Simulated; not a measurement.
Run report: CaGaSnSi4HN4O2, molecular dynamics (part 1 of 2)

System: CaGaSnSi4HN4O2 (interface cell, 14 atoms in the cell).
Method: DFT with PBE, PAW plane waves, no spin polarisation.

The structure is a generated stack of layers. Figures and captions count atoms from 1; the log counts them from 0 in places.

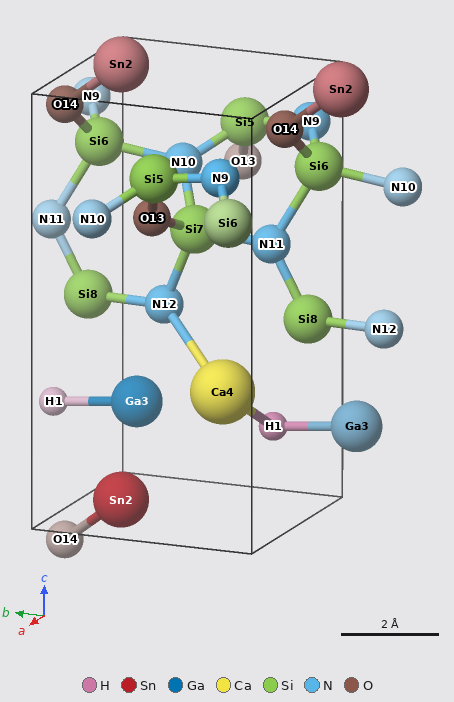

The structure as given in the input (ball-and-stick view of the cell of the calculation, seen slightly off an axis; neighbours outside the cell are drawn fainter; atoms are numbered from 1 in the order of the input).

The input
```yaml
crystal:
  lattice:
    - [4.832881, -0.005312, -0.002182]
    - [0.005433, -4.95766, 0.003046]
    - [-0.004232, -0.005776, 9.381016]
  atoms:
    - { symbol: H, position: [0.291134, 0.194811, 0.189663] }
    - { symbol: Sn, position: [0.783942, 0.683096, 0.057447] }
    - { symbol: Ga, position: [0.270068, 0.824161, 0.207817] }
    - { symbol: Ca, position: [0.778157, 0.223656, 0.330721] }
    - { symbol: Si, position: [0.007387, 0.441226, 0.838183] }
    - { symbol: Si, position: [0.320235, 0.974083, 0.80312] }
    - { symbol: Si, position: [0.507569, 0.463174, 0.655165] }
    - { symbol: Si, position: [0.409811, 0.987507, 0.463278] }
    - { symbol: "N", position: [0.036405, 0.128422, 0.860911] }
    - { symbol: "N", position: [0.237347, 0.627974, 0.764918] }
    - { symbol: "N", position: [0.394894, 0.161291, 0.623851] }
    - { symbol: "N", position: [0.466154, 0.618668, 0.468673] }
    - { symbol: O, position: [0.790464, 0.540256, 0.714749] }
    - { symbol: O, position: [0.53645, 0.041762, 0.91318] }
kpoints:
  mp_grid: { grid: [3, 3, 2] }
magnetization:
  spin_polarized: false
scf:
  occupations: { method: fermi_dirac, width: 0.1 }
hamiltonian:
  pseudopotentials: { kind: paw }
  xc: pbe
basis:
  ecutwfc: 420
md:
  timestep: 0.25
  n_steps: 20
  ensemble: nvt_nose_hoover
  temperature: 900.0
  initial_velocities: maxwell_boltzmann
  seed: 375301
```

Machine: 2 threads of Arm Neoverse V1, 24 GiB of memory available, shared host.

Run as:
```bash
dft run input.yaml --threads 2 --pin off --max-ram 2560MiB --backend cpu --events-out ev --progress --plain --runs-dir out
```

Output
```
Warning: md: disabling space-group detection — thermal motion breaks the input geometry's symmetry, so no spatial operation reduces the k-mesh or symmetrises the density; time reversal is kept, so that k and −k are solved as one point where they differ and the mesh holds both, and exact exchange and, on two spinor components, a DFT+U term hold to it where the run has them: on two components no moment then forms, and a state that bears one, which a typed moment (crystal.atoms[].spin; refused beside efield: under a hybrid functional) reaches, can lie lower, under hf by electronvolts; crystal.symmetry.detect: false (a key that needs symmetry detection or time reversal refuses this as the deck is read) with time_reversal: false beside it drops time reversal too
Engine: dft, aarch64-unknown-linux-gnu
Pseudopotentials: kind: paw
Pseudopotential: H, paw, valence charge 1, recommended cutoff 420 eV (normal), H.paw
Pseudopotential: Sn, paw, valence charge 14, recommended cutoff 420 eV (normal), Sn.paw
Pseudopotential: Ga, paw, valence charge 13, recommended cutoff 420 eV (normal), Ga.paw
Pseudopotential: Ca, paw, valence charge 10, recommended cutoff 420 eV (normal), Ca.paw
Pseudopotential: Si, paw, valence charge 4, recommended cutoff 420 eV (normal), Si.paw
Pseudopotential: N, paw, valence charge 5, recommended cutoff 420 eV (normal), N.paw
Pseudopotential: O, paw, valence charge 6, recommended cutoff 420 eV (normal), O.paw
Functional definition: PBE
  parameter kappa = 0.804
  parameter beta = 0.06672455060314922
  exchange = pbe_x(kappa = kappa, mu = beta*pi^2/3)
  correlation = pbe_c(beta = beta)
Crystal: 14 atoms, lattice volume = 224.767 Å³
Basis set: ecut = 420 eV, 4425 PW (Γ), exchange–correlation on 72×72×128 points (8 copies of the dense FFT grid, shifted against one another)
Bands: 57, of which v1, the nominal top of the filled ones, is band 43 counted from 1 (42 counted from 0)
Symmetry: 1 space group operations
k-points: 10 of 18 (time reversal used)
Non-local potential: H, projectors of the file, l = 0: 2, l = 1: 1
Non-local potential: Sn, projectors of the file, l = 0: 2, l = 1: 2, l = 2: 2, l = 3: 2
Non-local potential: Ga, projectors of the file, l = 0: 2, l = 1: 2, l = 2: 3, l = 3: 1
Non-local potential: Ca, projectors of the file, l = 0: 3, l = 1: 2, l = 2: 2
Non-local potential: Si, projectors of the file, l = 0: 2, l = 1: 2, l = 2: 2
Non-local potential: N, projectors of the file, l = 0: 2, l = 1: 2, l = 2: 1
Non-local potential: O, projectors of the file, l = 0: 2, l = 1: 2, l = 2: 1
PAW form: soft (Blöchl's): semilocal exchange-correlation on the pseudo side does not see the compensation charge
PAW one-centre angular grid: H, 110 points (default); XC on 64 Gauss nodes
PAW one-centre angular grid: Sn, 590 points (default); XC on 64 Gauss nodes
PAW one-centre angular grid: Ga, 590 points (default); XC on 64 Gauss nodes
PAW one-centre angular grid: Ca, 110 points (default); XC on 64 Gauss nodes
PAW one-centre angular grid: Si, 110 points (default); XC on 64 Gauss nodes
PAW one-centre angular grid: N, 110 points (default); XC on 64 Gauss nodes
PAW one-centre angular grid: O, 110 points (default); XC on 64 Gauss nodes
Initial density: superposition of atomic densities (neutral atoms: chi_scale 0, normalization atom), corrected by the library's trained network
Initial wavefunctions: pseudopotential atomic-orbital guess
Functional: x = pbe(κ = 0.804, μ = 0.2195149727645171), c = pbe(β = 0.06672455060314922)
SCF iter   1: F=—  HF=-16854.628320 eV  |F-HF|=—  |Δ(HF+E_count)|=         —  Δρ=6.06e-3  dr2=2.75e-1  ethr=1.77e-3  ⟨swp⟩=8.8  Hψ=3035  notcnv=0  defer=13
preconditioner: auto → LDOS  [metal: Δε(μ)=0.215 eV  Ē_g=14.160 eV  σ=0.100 eV  W_gap=0.45  n_scr=46 (ndim 8)  ℏωp=22.7 eV  f_vac=0.052  D(μ)=2.06/eV (n_scr^D=4)  β→1.0]
SCF iter   2: F=—  HF=-16854.621082 eV  |F-HF|=—  |Δ(HF+E_count)|=   7.24e-3  Δρ=4.76e-3  dr2=2.02e-1  ethr=3.20e-4  ⟨swp⟩=3.4  Hψ=1096  notcnv=0  defer=43
SCF iter   3: F=—  HF=-16854.593154 eV  |F-HF|=—  |Δ(HF+E_count)|=   2.79e-2  Δρ=9.85e-4  dr2=6.98e-3  ethr=2.35e-4  ⟨swp⟩=3.0  Hψ=1014  notcnv=0  defer=43
SCF iter   4: F=—  HF=-16854.592676 eV  |F-HF|=—  |Δ(HF+E_count)|=   4.77e-4  Δρ=3.31e-4  dr2=3.55e-4  ethr=8.11e-6  ⟨swp⟩=2.2  Hψ=952  notcnv=0  defer=43
SCF iter   5: F=—  HF=-16854.592695 eV  |F-HF|=—  |Δ(HF+E_count)|=   1.89e-5  Δρ=1.46e-4  dr2=5.13e-5  ethr=4.13e-7  ⟨swp⟩=2.0  Hψ=939  notcnv=0  defer=43
SCF iter   6: F=—  HF=-16854.592731 eV  |F-HF|=—  |Δ(HF+E_count)|=   3.55e-5  Δρ=7.06e-5  dr2=1.18e-5  ethr=5.97e-8  ⟨swp⟩=2.0  Hψ=918  notcnv=0  defer=43
SCF iter   7: F=—  HF=-16854.592865 eV  |F-HF|=—  |Δ(HF+E_count)|=   1.34e-4  Δρ=3.21e-5  dr2=2.01e-6  ethr=1.37e-8  ⟨swp⟩=2.0  Hψ=870  notcnv=0  defer=43
SCF iter   8: F=—  HF=-16854.592865 eV  |F-HF|=—  |Δ(HF+E_count)|=   2.74e-7  Δρ=1.22e-5  dr2=3.18e-7  ethr=2.34e-9  ⟨swp⟩=2.0  Hψ=827  notcnv=0  defer=43
SCF iter   9: F=—  HF=-16854.592865 eV  |F-HF|=—  |Δ(HF+E_count)|=   2.79e-9  Δρ=4.74e-6  dr2=4.73e-8  ethr=3.69e-10  ⟨swp⟩=2.0  Hψ=827  notcnv=0  defer=43
SCF iter  10: F=-16854.592865 eV  HF=-16854.592865 eV  |F-HF|=4.44e-10  |Δ(HF+E_count)|=   1.18e-8  Δρ=1.59e-6  dr2=5.47e-9  ethr=1.63e-11  ⟨swp⟩=4.9  Hψ=1812  notcnv=0
SCF 1 converged in 10 iterations: F = -16854.592865 eV  dr2 = 5.47e-9
  greatest PAW one-centre occupation: 0.995 electrons in one spin orbital (limit 2), on the Ca atom at site 3 (counted from 0), in its partial waves of l = 0
md step     0: t =     0.00 fs  T =   900.0 K  F+E_penalty+E_count = -16854.59286496 eV  E_kin = 1.512342 eV  conserved = -16853.08052297 eV  (10 SCF iters)
Initial density: handed on by an earlier stage of this run
Initial wavefunctions: those handed on with the density
iter 1 solved again at ethr=1.60e-6 eV; its pass at ethr=3.10e-3 eV (dr2=1.38e-3 eV) is discarded
SCF iter   1: F=—  HF=-16854.613184 eV  |F-HF|=—  |Δ(HF+E_count)|=         —  Δρ=6.16e-4  dr2=1.43e-3  ethr=1.60e-6  ⟨swp⟩=2.5  Hψ=2427  notcnv=0
preconditioner: auto → LDOS  [metal: Δε(μ)=0.022 eV  Ē_g=14.094 eV  σ=0.100 eV  W_gap=0.05  n_scr=46 (ndim 8)  ℏωp=22.7 eV  f_vac=0.055  D(μ)=2.75/eV (n_scr^D=16)  β→1.0]
SCF iter   2: F=—  HF=-16854.613010 eV  |F-HF|=—  |Δ(HF+E_count)|=   1.74e-4  Δρ=3.38e-4  dr2=3.19e-4  ethr=1.60e-6  ⟨swp⟩=2.0  Hψ=858  notcnv=0
SCF iter   3: F=—  HF=-16854.612955 eV  |F-HF|=—  |Δ(HF+E_count)|=   5.58e-5  Δρ=1.03e-4  dr2=3.27e-5  ethr=3.71e-7  ⟨swp⟩=2.0  Hψ=928  notcnv=0
SCF iter   4: F=—  HF=-16854.612987 eV  |F-HF|=—  |Δ(HF+E_count)|=   3.19e-5  Δρ=4.00e-5  dr2=4.24e-6  ethr=3.80e-8  ⟨swp⟩=2.0  Hψ=806  notcnv=0
SCF iter   5: F=—  HF=-16854.613120 eV  |F-HF|=—  |Δ(HF+E_count)|=   1.33e-4  Δρ=1.76e-5  dr2=6.22e-7  ethr=4.93e-9  ⟨swp⟩=2.4  Hψ=731  notcnv=0
SCF iter   6: F=—  HF=-16854.613120 eV  |F-HF|=—  |Δ(HF+E_count)|=   1.36e-8  Δρ=5.28e-6  dr2=5.50e-8  ethr=7.23e-10  ⟨swp⟩=2.0  Hψ=871  notcnv=0
SCF iter   7: F=-16854.613120 eV  HF=-16854.613120 eV  |F-HF|=5.17e-9  |Δ(HF+E_count)|=   1.29e-8  Δρ=1.85e-6  dr2=5.80e-9  ethr=1.63e-11  ⟨swp⟩=5.0  Hψ=1928  notcnv=0
SCF 2 converged in 7 iterations: F = -16854.613120 eV  dr2 = 5.80e-9
md step     1: t =     0.25 fs  T =   912.0 K  F+E_penalty+E_count = -16854.61311986 eV  E_kin = 1.532590 eV  conserved = -16853.08053020 eV  (7 SCF iters)
[... from here on the SCF iterations and repeated set-up lines of each step are left out, up to the last step ...]
SCF 3 converged in 7 iterations: F = -16854.640032 eV  dr2 = 6.94e-9
md step     2: t =     0.50 fs  T =   928.1 K  F+E_penalty+E_count = -16854.64003190 eV  E_kin = 1.559490 eV  conserved = -16853.08054133 eV  (7 SCF iters)
SCF 4 converged in 7 iterations: F = -16854.673420 eV  dr2 = 7.91e-9
md step     3: t =     0.75 fs  T =   947.9 K  F+E_penalty+E_count = -16854.67342030 eV  E_kin = 1.592863 eV  conserved = -16853.08055618 eV  (7 SCF iters)
SCF 5 converged in 7 iterations: F = -16854.713045 eV  dr2 = 8.96e-9
md step     4: t =     1.00 fs  T =   971.5 K  F+E_penalty+E_count = -16854.71304469 eV  E_kin = 1.632467 eV  conserved = -16853.08057458 eV  (7 SCF iters)
SCF 6 converged in 3 iterations: F = -16854.758608 eV  dr2 = 2.24e-9
md step     5: t =     1.25 fs  T =   998.6 K  F+E_penalty+E_count = -16854.75860791 eV  E_kin = 1.678004 eV  conserved = -16853.08059640 eV  (3 SCF iters)
SCF 7 converged in 3 iterations: F = -16854.809760 eV  dr2 = 1.82e-9
md step     6: t =     1.50 fs  T =  1029.0 K  F+E_penalty+E_count = -16854.80975973 eV  E_kin = 1.729125 eV  conserved = -16853.08062133 eV  (3 SCF iters)
SCF 8 converged in 2 iterations: F = -16854.866101 eV  dr2 = 3.44e-9
md step     7: t =     1.75 fs  T =  1062.5 K  F+E_penalty+E_count = -16854.86610131 eV  E_kin = 1.785430 eV  conserved = -16853.08064890 eV  (2 SCF iters)
SCF 9 converged in 3 iterations: F = -16854.927190 eV  dr2 = 1.73e-9
md step     8: t =     2.00 fs  T =  1098.8 K  F+E_penalty+E_count = -16854.92719030 eV  E_kin = 1.846475 eV  conserved = -16853.08067882 eV  (3 SCF iters)
SCF 10 converged in 2 iterations: F = -16854.992546 eV  dr2 = 4.79e-9
md step     9: t =     2.25 fs  T =  1137.7 K  F+E_penalty+E_count = -16854.99254650 eV  E_kin = 1.911779 eV  conserved = -16853.08071072 eV  (2 SCF iters)
SCF 11 converged in 8 iterations: F = -16855.061658 eV  dr2 = 2.81e-9
md step    10: t =     2.50 fs  T =  1178.8 K  F+E_penalty+E_count = -16855.06165802 eV  E_kin = 1.980830 eV  conserved = -16853.08074420 eV  (8 SCF iters)
SCF 12 converged in 3 iterations: F = -16855.133988 eV  dr2 = 8.96e-10
md step    11: t =     2.75 fs  T =  1221.8 K  F+E_penalty+E_count = -16855.13398764 eV  E_kin = 2.053090 eV  conserved = -16853.08077887 eV  (3 SCF iters)
SCF 13 converged in 2 iterations: F = -16855.208979 eV  dr2 = 4.62e-9
md step    12: t =     3.00 fs  T =  1266.4 K  F+E_penalty+E_count = -16855.20897936 eV  E_kin = 2.128000 eV  conserved = -16853.08081415 eV  (2 SCF iters)
SCF 14 converged in 3 iterations: F = -16855.286065 eV  dr2 = 7.11e-9
md step    13: t =     3.25 fs  T =  1312.2 K  F+E_penalty+E_count = -16855.28606505 eV  E_kin = 2.204991 eV  conserved = -16853.08084962 eV  (3 SCF iters)
SCF 15 converged in 2 iterations: F = -16855.364671 eV  dr2 = 3.55e-9
md step    14: t =     3.50 fs  T =  1358.9 K  F+E_penalty+E_count = -16855.36467087 eV  E_kin = 2.283488 eV  conserved = -16853.08088506 eV  (2 SCF iters)
SCF 16 converged in 3 iterations: F = -16855.444224 eV  dr2 = 5.15e-11
md step    15: t =     3.75 fs  T =  1406.2 K  F+E_penalty+E_count = -16855.44422354 eV  E_kin = 2.362914 eV  conserved = -16853.08092002 eV  (3 SCF iters)
SCF 17 converged in 2 iterations: F = -16855.524156 eV  dr2 = 4.43e-9
md step    16: t =     4.00 fs  T =  1453.7 K  F+E_penalty+E_count = -16855.52415639 eV  E_kin = 2.442701 eV  conserved = -16853.08095405 eV  (2 SCF iters)
SCF 18 converged in 3 iterations: F = -16855.603915 eV  dr2 = 8.05e-10
md step    17: t =     4.25 fs  T =  1501.0 K  F+E_penalty+E_count = -16855.60391490 eV  E_kin = 2.522293 eV  conserved = -16853.08098681 eV  (3 SCF iters)
SCF 19 converged in 2 iterations: F = -16855.682962 eV  dr2 = 4.12e-9
md step    18: t =     4.50 fs  T =  1548.0 K  F+E_penalty+E_count = -16855.68296184 eV  E_kin = 2.601148 eV  conserved = -16853.08101802 eV  (2 SCF iters)
SCF 20 converged in 3 iterations: F = -16855.760782 eV  dr2 = 4.53e-10
md step    19: t =     4.75 fs  T =  1594.1 K  F+E_penalty+E_count = -16855.76078193 eV  E_kin = 2.678750 eV  conserved = -16853.08104760 eV  (3 SCF iters)
iter 1 solved again at ethr=8.09e-6 eV; its pass at ethr=3.10e-3 eV (dr2=6.96e-3 eV) is discarded
SCF iter   1: F=—  HF=-16855.837645 eV  |F-HF|=—  |Δ(HF+E_count)|=         —  Δρ=1.36e-3  dr2=7.20e-3  ethr=8.09e-6  ⟨swp⟩=2.1  Hψ=2320  notcnv=0
preconditioner: auto → LDOS  [metal: Δε(μ)=0.093 eV  Ē_g=14.071 eV  σ=0.100 eV  W_gap=0.23  n_scr=46 (ndim 8)  ℏωp=22.7 eV  f_vac=0.051  D(μ)=3.36/eV (n_scr^D=16)  β→1.0]
SCF iter   2: F=—  HF=-16855.837064 eV  |F-HF|=—  |Δ(HF+E_count)|=   5.81e-4  Δρ=7.79e-4  dr2=1.99e-3  ethr=8.09e-6  ⟨swp⟩=2.0  Hψ=806  notcnv=0
SCF iter   3: F=—  HF=-16855.836716 eV  |F-HF|=—  |Δ(HF+E_count)|=   3.48e-4  Δρ=1.75e-4  dr2=1.00e-4  ethr=2.32e-6  ⟨swp⟩=2.0  Hψ=892  notcnv=0
SCF iter   4: F=—  HF=-16855.836748 eV  |F-HF|=—  |Δ(HF+E_count)|=   3.22e-5  Δρ=4.44e-5  dr2=5.40e-6  ethr=1.16e-7  ⟨swp⟩=2.0  Hψ=803  notcnv=0
SCF iter   5: F=—  HF=-16855.836886 eV  |F-HF|=—  |Δ(HF+E_count)|=   1.38e-4  Δρ=1.22e-5  dr2=2.90e-7  ethr=6.28e-9  ⟨swp⟩=2.3  Hψ=874  notcnv=0
SCF iter   6: F=—  HF=-16855.836886 eV  |F-HF|=—  |Δ(HF+E_count)|=   1.98e-7  Δρ=3.24e-6  dr2=1.89e-8  ethr=3.37e-10  ⟨swp⟩=2.0  Hψ=871  notcnv=0
SCF iter   7: F=-16855.836886 eV  HF=-16855.836886 eV  |F-HF|=2.78e-9  |Δ(HF+E_count)|=   6.71e-9  Δρ=1.35e-6  dr2=3.31e-9  ethr=1.63e-11  ⟨swp⟩=4.0  Hψ=1908  notcnv=0
SCF 21 converged in 7 iterations: F = -16855.836886 eV  dr2 = 3.31e-9
md step    20: t =     5.00 fs  T =  1639.3 K  F+E_penalty+E_count = -16855.83688593 eV  E_kin = 2.754607 eV  conserved = -16853.08107517 eV  (7 SCF iters)
```

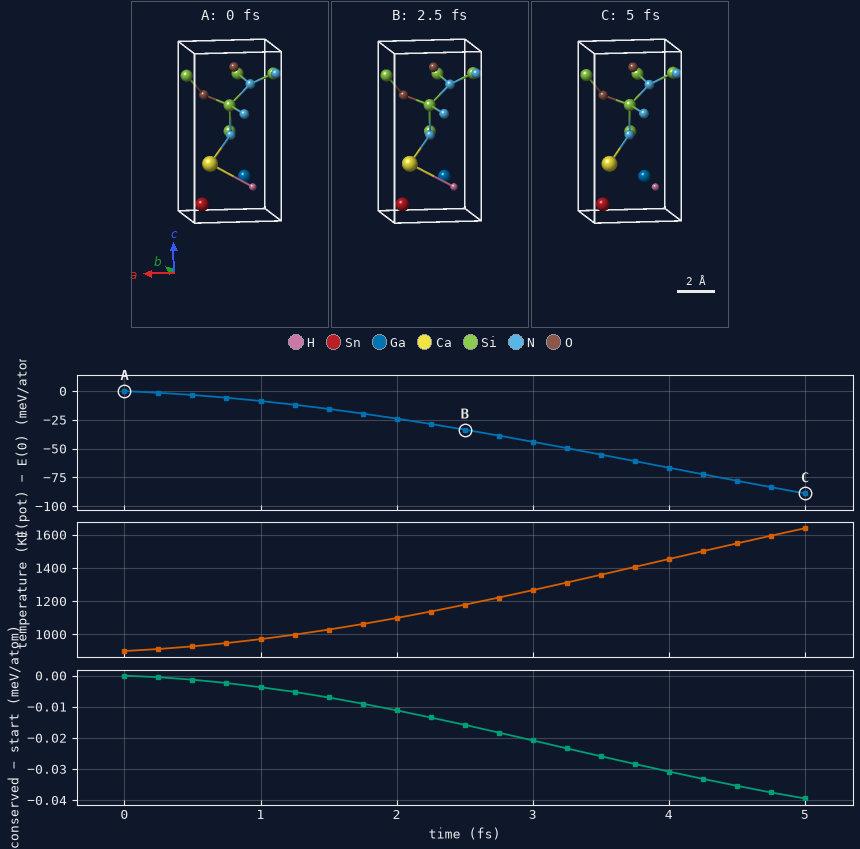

Frames of the molecular dynamics (ball-and-stick, simulation cell, seen slightly off an axis) above the curves, on which the letters mark them. The trajectory kept here has 21 frames over 5 fs. The temperature starts at 900 K, ranges from 900 to 1639 K and averages 1407 K over the second half. The potential energy ends 88.9 meV/atom below its first value. The conserved quantity stays within 0.039 meV/atom. With the common drift removed, the root-mean-square displacement is 0.07 Å, and H1 has moved furthest (0.15 Å).

The run behind this (14 atoms in its input) took 86 s on 2 threads of Arm Neoverse V1. The machine was shared, and the program was a development build.
